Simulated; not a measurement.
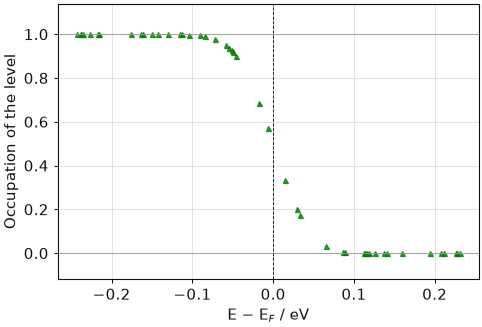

Occupations of the one-electron levels of the k mesh against their energy, from a run on LaSi2, space group I4_1/amd, 6 atoms in the cell, with the program.

Q: Name the smearing function and its width.

A: Gaussian smearing with a width of 0.05 eV. The occupations stay between 0 and 1 and die off fast, as an error function; the slope at the Fermi level is 1/(√π × width).

Timing: the run behind this (6 atoms in its input) needed 2.7 s of wall time on 8 threads of Arm Neoverse V2, with a peak memory of 0.64 GiB. The host was shared, so the time is rough. The program was a development build.
